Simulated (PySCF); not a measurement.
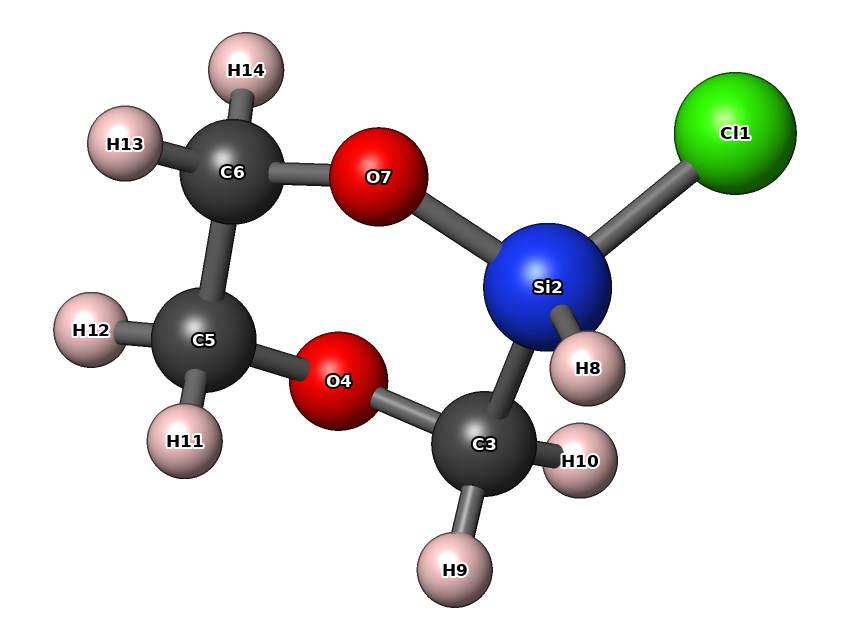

The thickness of each stick grows with its Mayer bond order. Computed geometry: GFN2-xTB optimisation. No frequency run is at hand to confirm it as a minimum. Computed with PBE0/pcSseg-1 (PySCF 2.14.0).

List the Mayer bond orders of Cl1–Si2, Si2–C3, Si2–O7, Si2–H8, C3–O4, C3–H9, C3–H10, O4–C5, C5–C6, C5–H11, C5–H12, C6–O7, C6–H13, C6–H14.

```tsv
bond	Mayer order	length (Å)
Cl1–Si2	1.01	2.006
Si2–C3	0.88	1.915
Si2–O7	1.03	1.622
Si2–H8	0.91	1.454
C3–O4	0.89	1.427
C3–H9	0.94	1.099
C3–H10	0.96	1.090
O4–C5	0.93	1.402
C5–C6	1.04	1.528
C5–H11	0.93	1.100
C5–H12	0.95	1.092
C6–O7	0.86	1.406
C6–H13	0.95	1.094
C6–H14	0.94	1.095
```

The geometry is semi-empirical. Around Si such bond lengths and angles can be off by a tenth of an ångström or more and by several degrees, and values that hang on the shape move with them.

Timing: the PBE0/pcSseg-1 NMR shielding run behind this (14 atoms in its input) took 17 s on one thread of Intel Xeon 6975P-C, with a peak memory of 0.75 GiB. The host was shared with other jobs, which can slow a run.
